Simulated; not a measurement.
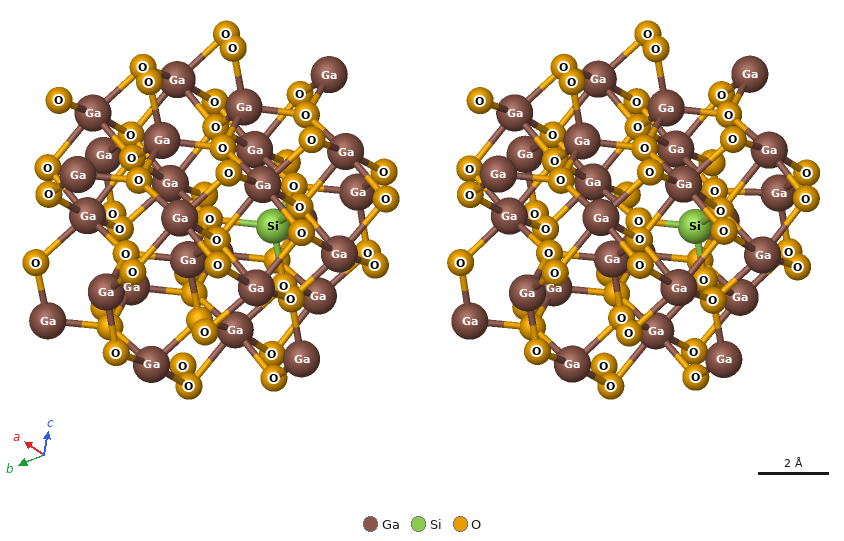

Two geometries of a defect cell of composition Ga$_{47}$SiO$_{72}$ (cell charge +2), drawn at one scale. One is the start of a relaxation, the other its converged end. A ball-and-stick model of the atoms within 5.8 Å of the atom that moves most (axes of the cell of the calculation (origin shifted)), seen from a free direction.

Method: DFT, PBEsol, PAW, plane waves. Settings: plane-wave cutoff 420 eV; k-point mesh 1 × 1 × 1; mesh shifted by (0.25, 0.25, 0.25); collinear spin; atoms relaxed in a fixed cell; force threshold 0.03 eV/Å; at most 80 steps.

### Which geometry has the lower energy?

The right one is the relaxed one. The atom that moves furthest is an O atom (0.22 Å roughly along [−3 −3 −1]). Largest moves by element: O 0.22 Å, Ga 0.06 Å, Si 0.03 Å. The cell stays as it was. Among the contacts that change: O–Si 1.867 → 1.663 Å, Ga–O 2.078 → 2.250 Å, Ga–O 1.902 → 2.065 Å, O–Si 1.822 → 1.672 Å. Bond angles that change, for instance: Ga–O–Ga 124.4° → 115.9°, Ga–O–Ga 105.2° → 97.1°, O–Ga–O 106.4° → 99.6°. After 6 geometry steps the energy has fallen by 3.208 eV per cell of the calculation. Largest force component: 4.7 eV/Å at the start, 0.0055 eV/Å at the end.

Limits of the set-up: the cell is charged, on a uniform background, and energies carry no finite-size correction.

Time and hardware: the PBEsol relaxation behind this (120 atoms in its input) took 13 s on one NVIDIA GB200 GPU, with 8 threads of Arm Neoverse V2. Launch command: `dft run in.yaml --threads 8 --pin off --max-ram 118750MiB --runs-dir r --events-out ev --progress --plain --backend cuda --devices 0, --max-vram 170GiB`. The host was shared, and the program was a development build.
